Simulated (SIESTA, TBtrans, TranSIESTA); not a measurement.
# 7 atomic layers of AlAs(001), As-terminated, between Pt(100) leads (relaxed at zero bias, lead layers held): electron transport

A study of how the conductance of 7 atomic layers of AlAs(001), As-terminated, between Pt(100) leads (relaxed at zero bias, lead layers held) changes with the level of theory. The current runs along the third cell vector; the first and last atoms are layers of the leads.

Method: PBE, numerical atomic orbitals (DZP), PseudoDojo norm-conserving files converted to PSML; other levels are named step by step, in the first sound run; inputs show where later runs differ, in SIESTA 5.4.2, TranSIESTA 5.4.2 and TBtrans 5.4.2.

## 1. The structure

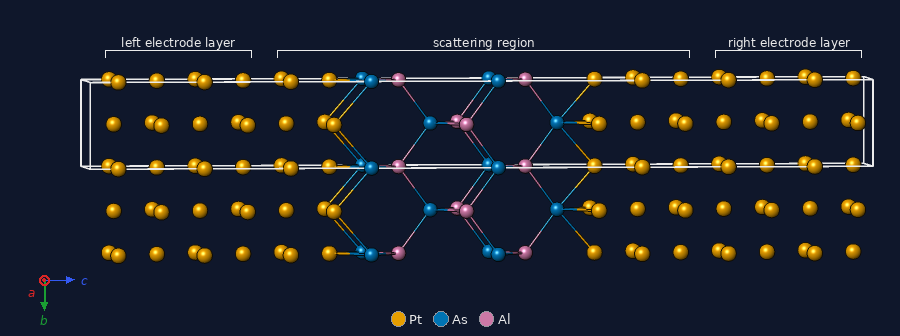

The cell as given, from the side, with the c axis across the page (platinum orange, arsenic blue, aluminium pink). 1×2×1 cells are drawn. Some periodic images of atoms are drawn too.

The cell holds 33 atoms: 26 Pt, 4 As and 3 Al. Cell: a = 3.970 Å, b = 3.970 Å, c = 36.022 Å, α = 90.0°, β = 90.0°, γ = 90.0°. Regions: left electrode layer, 8 atoms (8 Pt); scattering region, 17 atoms (10 Pt, 4 As and 3 Al); right electrode layer, 8 atoms (8 Pt). The structure's axis is c.

## 2. Relaxing the channel

The cell was put together by a script, and a conductance hangs on how the channel binds, so the channel relaxes first, in a cell of fixed length. The input lists the atoms that are held; the electrode layers are among them, since they must match the electrode run.

Contents of RELAX.fdf:

```
SystemLabel RELAX
NumberOfAtoms 33
NumberOfSpecies 3
%block ChemicalSpeciesLabel
  1 78 Pt
  2 33 As
  3 13 Al
%endblock ChemicalSpeciesLabel
LatticeConstant 1.0 Ang
%block LatticeVectors
  3.970000 0.000000 0.000000
  0.000000 3.970000 0.000000
  0.000000 0.000000 36.021631
%endblock LatticeVectors
AtomicCoordinatesFormat Ang
%block AtomicCoordinatesAndAtomicSpecies
  0.000000 0.000000 0.992500 1
  1.985000 1.985000 0.992500 1
  1.985000 0.000000 2.977500 1
  0.000000 1.985000 2.977500 1
  0.000000 0.000000 4.962500 1
  1.985000 1.985000 4.962500 1
  1.985000 0.000000 6.947500 1
  0.000000 1.985000 6.947500 1
  0.000000 0.000000 8.932500 1
  1.985000 1.985000 8.932500 1
  1.985000 0.000000 10.917500 1
  0.000000 1.985000 10.917500 1
  0.000000 0.000000 12.642804 2
  1.985000 0.000000 14.101308 3
  1.985000 1.985000 15.559812 2
  0.000000 1.985000 17.018316 3
  0.000000 0.000000 18.476819 2
  1.985000 0.000000 19.935323 3
  1.985000 1.985000 21.393827 2
  1.985000 0.000000 23.119131 1
  0.000000 1.985000 23.119131 1
  0.000000 0.000000 25.104131 1
  1.985000 1.985000 25.104131 1
  1.985000 0.000000 27.089131 1
  0.000000 1.985000 27.089131 1
  0.000000 0.000000 29.074131 1
  1.985000 1.985000 29.074131 1
  1.985000 0.000000 31.059131 1
  0.000000 1.985000 31.059131 1
  0.000000 0.000000 33.044131 1
  1.985000 1.985000 33.044131 1
  1.985000 0.000000 35.029131 1
  0.000000 1.985000 35.029131 1
%endblock AtomicCoordinatesAndAtomicSpecies
XC.Functional GGA
XC.Authors PBE
PAO.BasisSize DZP
PAO.EnergyShift 0.01 Ry
PAO.SplitNorm 0.15
Mesh.Cutoff 250 Ry
ElectronicTemperature 800 K
Spin non-polarized
MaxSCFIterations 70
SCF.MustConverge true
SCF.DM.Tolerance 0.001
SCF.H.Tolerance 0.01 eV
SCF.Mixer.Method Pulay
SCF.Mixer.Weight 0.05
SCF.Mixer.History 10
WriteMullikenPop 1
%block kgrid.MonkhorstPack
  5 0 0 0.0
  0 5 0 0.0
  0 0 1 0.0
%endblock kgrid.MonkhorstPack
Diag.ParallelOverK true
MD.TypeOfRun Broyden
MD.Steps 16
MD.MaxForceTol 0.08 eV/Ang
MD.MaxDispl 0.15 Ang
Geometry.Must.Converge false
WriteForces true
WriteMDXmol true
%block Geometry.Constraints
  atom [1 -- 8]
  atom [26 -- 33]
%endblock Geometry.Constraints
```

Started as:

```console
OMP_NUM_THREADS=1 mpirun -n 4 siesta RELAX.fdf > relax.out
```

The log of the run:

```text
[set-up: chosen lines alone; mixer, timer, moment and ruler lines and repeats of a warning are left out throughout]
                           *  WELCOME TO SIESTA  *
reinit: Reading from file RELAX.fdf
reinit: System Label: RELAX
Semicore shell(s) with  8 electrons included in the valence for Pt
Semicore shell(s) with 10 electrons included in the valence for As
%block PAO.Basis                 # Define Basis set
# WARNING: This information might be incomplete!
Pt                    5                    # Species label, number of l-shells
 n=5   0   1                         # n, l, Nzeta
   2.496
   1.000
 n=6   0   2                         # n, l, Nzeta
   6.393      4.658
   1.000      1.000
 n=5   1   1                         # n, l, Nzeta
   2.949
   1.000
 n=6   1   1                         # n, l, Nzeta
   6.393
   1.000
 n=5   2   2                         # n, l, Nzeta
   4.859      3.270
   1.000      1.000
As                    4                    # Species label, number of l-shells
 n=4   0   2                         # n, l, Nzeta
   4.878      3.442
   1.000      1.000
 n=4   1   2                         # n, l, Nzeta
   6.330      4.543
   1.000      1.000
 n=3   2   1                         # n, l, Nzeta
   2.547
   1.000
 n=4   2   1                         # n, l, Nzeta
   6.330
   1.000
Al                    2                    # Species label, number of l-shells
 n=3   0   2                         # n, l, Nzeta
   6.130      4.449
   1.000      1.000
 n=3   1   2 P   1                   # n, l, Nzeta, Polarization, NzetaPol
   7.969      5.883
   1.000      1.000
%endblock PAO.Basis
siesta: System type = bulk
initatomlists: Number of atoms, orbitals, and projectors:     33   605   958
redata: Spin configuration                          = none
redata: Mesh Cutoff                                 =   250.0000 Ry
redata: Max. number of SCF Iter                     =       70
Total number of electrons:   537.000000
siesta: k-grid: Number of k-points = 13
  [ 1 -- 8 ]
  [ 26 -- 33 ]
                        Begin Broyden opt. move =      0
Attempting to read DM from file... Failed...
InitMesh: MESH = 40 x 40 x 360 = 576000
InitMesh: Mesh cutoff (required, used) =   250.000   276.045 Ry
[...]
iscf     Eharris(eV)        E_KS(eV)     FreeEng(eV)     dDmax    Ef(eV) dHmax(eV)
   scf:    1   -95399.035445  -101198.915735  -101199.599673  1.013211  0.181970369.075130
   scf:    2   156670.535351   -25952.301788   -25952.424531 27.127880 -0.381261**********
   scf:    3  -100343.047937  -103297.872241  -103298.281005 27.251949 -1.313807118.575185
   scf:    4  -101063.225924  -103329.043575  -103329.603636  0.682886 -1.142600195.592416
   scf:    5  -103938.524338  -104046.356358  -104047.112015  0.313857 -1.228206 17.191369
   scf:    6  -104030.448580  -104049.532149  -104050.309592  0.080866 -1.272892 26.049230
   scf:    7  -102677.003030  -103643.620287  -103644.274857  0.446051 -1.515306153.565961
   scf:    8  -103006.269024  -103384.431550  -103385.035485  0.177021 -1.662499207.280654
   scf:    9  -101314.312660  -103544.997474  -103545.542588  0.439224 -2.070434157.092786
   scf:   10  -102188.972276  -102942.722361  -102943.162222  0.194603 -2.309881235.615140
   scf:   11  -103153.482821  -103050.265080  -103050.747109  0.049650 -2.348273228.066083
   scf:   12  -104143.003381  -103688.058017  -103688.719662  0.188894 -2.358552148.825004
[... 100 or more further cycles, with the geometry moves between them ...]
   scf:    2   -60059.764787   -89442.091661   -89442.375011  0.897373 -1.612123856.113557
   scf:    3  -104247.074300  -104090.781717  -104091.550828  0.894008 -2.539806 13.679404
   scf:    4  -104090.689018  -104093.762060  -104094.536858  0.028721 -2.528277  7.079920
   scf:    5  -104095.344063  -104094.803819  -104095.578597  0.008295 -2.528515  3.066724
   scf:    6  -104095.017466  -104094.988740  -104095.763519  0.003969 -2.527194  0.342856
   scf:    7  -104094.970306  -104094.986426  -104095.761315  0.001188 -2.527208  0.477467
   scf:    8  -104094.992128  -104094.991497  -104095.766313  0.000697 -2.527311  0.045993
   scf:    9  -104094.991606  -104094.991566  -104095.766381  0.000225 -2.527355  0.024075
   scf:   10  -104094.991438  -104094.991547  -104095.766373  0.000431 -2.527246  0.051773
   scf:   11  -104094.988138  -104094.990593  -104095.765459  0.000437 -2.527138  0.207320
   scf:   12  -104094.989323  -104094.991254  -104095.766070  0.000393 -2.527252  0.128421
   scf:   13  -104094.991610  -104094.991628  -104095.766458  0.000255 -2.527215  0.004732
SCF Convergence by DM+H criterion
max |DM_out - DM_in|         :     0.0002545598
max |H_out - H_in|      (eV) :     0.0047324015
SCF cycle converged after 13 iterations
[...]
siesta: E_KS(eV) =          -104094.9916
[...]
Max    0.031600    constrained
[...]
outcoor: Relaxed atomic coordinates (Ang):
[...]
siesta: Final energy (eV):
siesta:  Band Struct. =  -17171.318199
siesta:       Kinetic =   34723.026072
siesta:       Hartree =  143343.746517
siesta:         Edftu =       0.000000
siesta:       Eso     =       0.000000
siesta:    Ext. field =       0.000000
siesta:         Exch. =  -18317.445795
siesta:         Corr. =   -1163.967052
siesta:     Bulk bias =       0.000000
siesta:   Exch.-corr. =  -19481.412847
siesta:  Ion-electron = -324697.145938
siesta:       Ion-ion =   62016.794568
siesta:       Ekinion =       0.000000
siesta: D3 dispersion =       0.000000
siesta:         Total = -104094.991628
siesta:         Fermi =      -2.527215
[...]
WARNING: BASIS_ENTHALPY and BASIS_HARRIS_ENTHALPY files are deprecated. They will be removed in future releases.
[...]
Job completed
Job completed
```

Wall time 10 min (4 MPI ranks of Arm Neoverse V1, shared host); peak memory 1.4 GiB.

The steps of the relaxation:

```
step  energy less that of the first step (eV)
   1                                   0.0000
   2                                  -0.0940
   3                                  -0.2128
   4                                  -0.2316
   5                                  -0.2472
   6                                  -0.2464
```

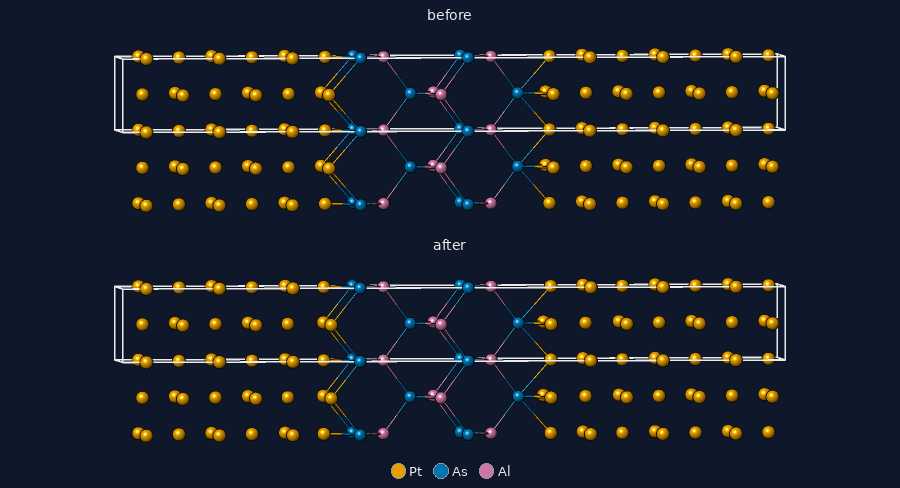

The structure before and after the relaxation, drawn at the same scale.

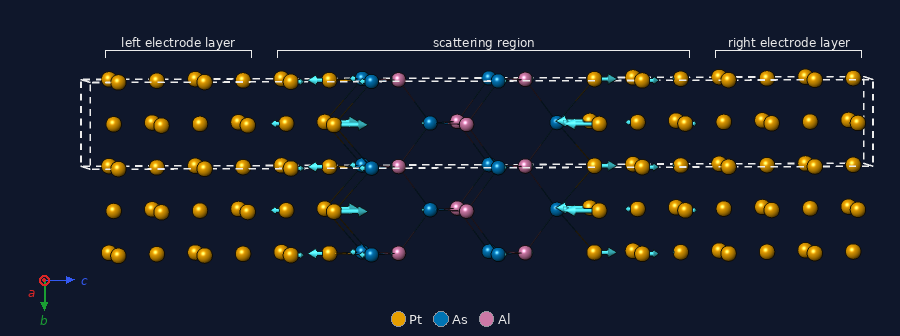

Displacements in the relaxation, exaggerated; the longest in the cell stands for 0.12 Å. 1×2×1 cells are drawn. Some periodic images of atoms are drawn too.

The atoms that moved most (Å):

```
atom     dx     dy      dz  length
Pt12  0.000  0.000   0.122   0.122
Pt21  0.000  0.000  -0.122   0.122
Pt20  0.000  0.000   0.072   0.072
Pt11  0.000  0.000  -0.068   0.068
Pt22  0.000  0.000   0.046   0.046
Pt10  0.000  0.000  -0.041   0.041
As19  0.000  0.000   0.031   0.031
 Pt9  0.000  0.000   0.030   0.030
```

Final coordinates:

```xyz
33
Lattice="3.9700 0.0000 0.0000 0.0000 3.9700 0.0000 0.0000 0.0000 36.0216" Properties=species:S:1:pos:R:3 pbc="T T T"
Pt    0.0000    0.0000    0.9925
Pt    1.9850    1.9850    0.9925
Pt    1.9850    0.0000    2.9775
Pt    0.0000    1.9850    2.9775
Pt    0.0000    0.0000    4.9625
Pt    1.9850    1.9850    4.9625
Pt    1.9850    0.0000    6.9475
Pt    0.0000    1.9850    6.9475
Pt    0.0000    0.0000    8.9626
Pt    1.9850    1.9850    8.8913
Pt    1.9850    0.0000   10.8491
Pt    0.0000    1.9850   11.0399
As    0.0000    0.0000   12.6133
Al    1.9850    0.0000   14.0925
As    1.9850    1.9850   15.5474
Al    0.0000    1.9850   17.0182
As    0.0000    0.0000   18.4889
Al    1.9850    0.0000   19.9441
As    1.9850    1.9850   21.4247
Pt    1.9850    0.0000   23.1909
Pt    0.0000    1.9850   22.9972
Pt    0.0000    0.0000   25.1498
Pt    1.9850    1.9850   25.0782
Pt    1.9850    0.0000   27.0805
Pt    0.0000    1.9850   27.1113
Pt    0.0000    0.0000   29.0741
Pt    1.9850    1.9850   29.0741
Pt    1.9850    0.0000   31.0591
Pt    0.0000    1.9850   31.0591
Pt    0.0000    0.0000   33.0441
Pt    1.9850    1.9850   33.0441
Pt    1.9850    0.0000   35.0291
Pt    0.0000    1.9850   35.0291
```

This step gave:

* free energy: -104095.7665 eV
* Fermi energy: -2.527 eV
* orbitals: 605
* largest force component on a free atom: 0.0316 eV/Å
* geometry steps: 7

The path lists 6 of the run's 7 geometries; the energy of the last one is missing from the table. From the first geometry to the last the energy changes by -0.249 eV.

## 3. One principal layer of the lead

This step: PBE, numerical atomic orbitals (DZP), PseudoDojo norm-conserving files converted to PSML; periodic bulk run (SIESTA 5.4.2).

System of this step: principal layer of the lead. It takes space group Fm-3m (No. 225, cubic). The conventional cell has a = 3.970 Å, b = 3.970 Å, c = 3.970 Å, α = 90.00°, β = 90.00°, γ = 90.00°. Pt has 12 Pt at 2.81 Å nearest.

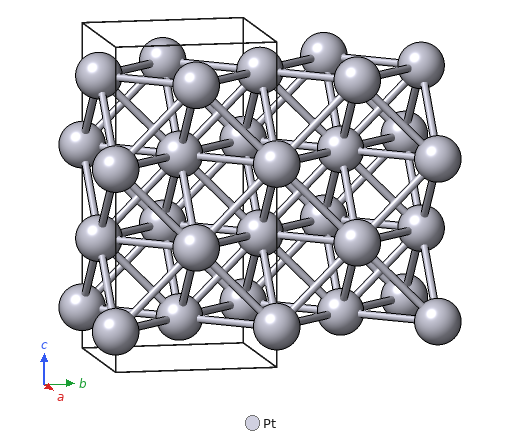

The cell of this step (platinum light grey). 1×2×1 cells are drawn. Some periodic images of atoms are drawn too.

First the electrode alone: a periodic run of one principal layer, saved for the self-energies. Its Fermi level is the reference for all that follows.

Contents of ELEC.fdf:

```
SystemLabel ELEC
NumberOfAtoms 8
NumberOfSpecies 3
%block ChemicalSpeciesLabel
  1 78 Pt
  2 33 As
  3 13 Al
%endblock ChemicalSpeciesLabel
LatticeConstant 1.0 Ang
%block LatticeVectors
  3.970000 0.000000 0.000000
  0.000000 3.970000 0.000000
  0.000000 0.000000 7.940000
%endblock LatticeVectors
AtomicCoordinatesFormat Ang
%block AtomicCoordinatesAndAtomicSpecies
  0.000000 0.000000 0.992500 1
  1.985000 1.985000 0.992500 1
  1.985000 0.000000 2.977500 1
  0.000000 1.985000 2.977500 1
  0.000000 0.000000 4.962500 1
  1.985000 1.985000 4.962500 1
  1.985000 0.000000 6.947500 1
  0.000000 1.985000 6.947500 1
%endblock AtomicCoordinatesAndAtomicSpecies
XC.Functional GGA
XC.Authors PBE
PAO.BasisSize DZP
PAO.EnergyShift 0.01 Ry
PAO.SplitNorm 0.15
Mesh.Cutoff 300 Ry
ElectronicTemperature 300 K
Spin non-polarized
MaxSCFIterations 200
SCF.MustConverge true
SCF.DM.Tolerance 0.0001
SCF.H.Tolerance 0.001 eV
SCF.Mixer.Method Pulay
SCF.Mixer.Weight 0.05
SCF.Mixer.History 10
WriteMullikenPop 1
%block kgrid.MonkhorstPack
  8 0 0 0.0
  0 8 0 0.0
  0 0 12 0.0
%endblock kgrid.MonkhorstPack
Diag.ParallelOverK true
TS.HS.Save true
TS.DE.Save true
```

Started as:

```console
OMP_NUM_THREADS=1 mpirun -n 4 siesta ELEC.fdf > dzp.lead.out
```

The log of the run:

```text
[set-up: chosen lines alone; mixer, timer, moment and ruler lines and repeats of a warning are left out throughout]
                           *  WELCOME TO SIESTA  *
reinit: Reading from file ELEC.fdf
reinit: System Label: ELEC
Semicore shell(s) with  8 electrons included in the valence for Pt
Semicore shell(s) with 10 electrons included in the valence for As
%block PAO.Basis                 # Define Basis set
# WARNING: This information might be incomplete!
Pt                    5                    # Species label, number of l-shells
 n=5   0   1                         # n, l, Nzeta
   2.496
   1.000
 n=6   0   2                         # n, l, Nzeta
   6.393      4.658
   1.000      1.000
 n=5   1   1                         # n, l, Nzeta
   2.949
   1.000
 n=6   1   1                         # n, l, Nzeta
   6.393
   1.000
 n=5   2   2                         # n, l, Nzeta
   4.859      3.270
   1.000      1.000
As                    4                    # Species label, number of l-shells
 n=4   0   2                         # n, l, Nzeta
   4.878      3.442
   1.000      1.000
 n=4   1   2                         # n, l, Nzeta
   6.330      4.543
   1.000      1.000
 n=3   2   1                         # n, l, Nzeta
   2.547
   1.000
 n=4   2   1                         # n, l, Nzeta
   6.330
   1.000
Al                    2                    # Species label, number of l-shells
 n=3   0   2                         # n, l, Nzeta
   6.130      4.449
   1.000      1.000
 n=3   1   2 P   1                   # n, l, Nzeta, Polarization, NzetaPol
   7.969      5.883
   1.000      1.000
%endblock PAO.Basis
siesta: System type = bulk
initatomlists: Number of atoms, orbitals, and projectors:      8   152   256
redata: Spin configuration                          = none
redata: Mesh Cutoff                                 =   300.0000 Ry
redata: Max. number of SCF Iter                     =      200
Total number of electrons:   144.000000
siesta: k-grid: Number of k-points = 424
Attempting to read DM from file... Failed...
InitMesh: MESH = 48 x 48 x 90 = 207360
InitMesh: Mesh cutoff (required, used) =   300.000   355.096 Ry
[...]
iscf     Eharris(eV)        E_KS(eV)     FreeEng(eV)     dDmax    Ef(eV) dHmax(eV)
   scf:    1   -28371.127373   -28402.120645   -28402.149347  1.024533  0.466691  9.488851
   scf:    2   -28409.007988   -28405.614736   -28405.644278  0.077536  0.211273  8.510720
   scf:    3   -28426.274392   -28419.865586   -28419.902505  0.588561 -2.044163  0.101860
   scf:    4   -28419.871325   -28419.872344   -28419.909075  0.014690 -1.982768  0.155258
   scf:    5   -28419.874592   -28419.873744   -28419.911260  0.011533 -2.054573  0.011317
   scf:    6   -28419.873745   -28419.873745   -28419.911264  0.000118 -2.055221  0.009503
   scf:    7   -28419.873738   -28419.873744   -28419.911273  0.000676 -2.060501  0.000355
mix: Pulay -- inversion failed, > SVD [rank/size] 3 / 6
   scf:    8   -28419.873744   -28419.873744   -28419.911273  0.000019 -2.060435  0.000077
SCF Convergence by DM+H criterion
max |DM_out - DM_in|         :     0.0000192685
max |H_out - H_in|      (eV) :     0.0000774603
SCF cycle converged after 8 iterations
[...]
siesta: E_KS(eV) =           -28419.8737
[...]
Max    0.005025    constrained
[...]
siesta: Final energy (eV):
siesta:  Band Struct. =   -4672.665857
siesta:       Kinetic =    8100.713363
siesta:       Hartree =    4254.473955
siesta:         Edftu =       0.000000
siesta:       Eso     =       0.000000
siesta:    Ext. field =       0.000000
siesta:         Exch. =   -4855.865259
siesta:         Corr. =    -313.940213
siesta:     Bulk bias =       0.000000
siesta:   Exch.-corr. =   -5169.805471
siesta:  Ion-electron =  -17576.542011
siesta:       Ion-ion =  -18028.713579
siesta:       Ekinion =       0.000000
siesta: D3 dispersion =       0.000000
siesta:         Total =  -28419.873744
siesta:         Fermi =      -2.060435
[...]
WARNING: BASIS_ENTHALPY and BASIS_HARRIS_ENTHALPY files are deprecated. They will be removed in future releases.
[...]
Mulliken Atomic Populations:
Atom #   charge [q] valence [e]  Species
     1     0.000000   18.000000  Pt
     2    -0.000000   18.000000  Pt
     3     0.000000   18.000000  Pt
     4    -0.000000   18.000000  Pt
     5     0.000000   18.000000  Pt
     6    -0.000000   18.000000  Pt
     7     0.000000   18.000000  Pt
     8    -0.000000   18.000000  Pt
--------------------
 Total     0.000000
[...]
Job completed
Job completed
```

Run time: 26 s. Hardware: 4 MPI ranks; peak memory 0.82 GiB.

This step gave:

```
free energy                                    : -28419.9113 eV
Fermi energy                                   : -2.060 eV
orbitals                                       : 152
largest coupling past the next principal layer : 0 eV
```

SIESTA lists orbital radii in bohr. The longest on the lead's atoms, 6.39 bohr, is 3.38 Å, so two such orbitals overlap up to 6.77 Å; the nearest atoms of layers two apart are 10.12 Å apart. The projectors of the pseudopotentials let the Hamiltonian reach a little farther than the overlap.

A principal layer may touch only the next one. The stored Hamiltonian has no element past the next layer.

[end of part 1 of 4]

[Logs are printed without paths, hosts, clocks, repeated set-up lines and the standing remarks that a program may print on its own settings, such as how far it seeks lower states.]

[Hosts, paths, dates, database ids (printed as entryN), source tags and the programs' standing remarks are cut or masked in the printed files.]

[The hand estimate by Mott's formula is printed only where it lies within 25 % of the full integral.]
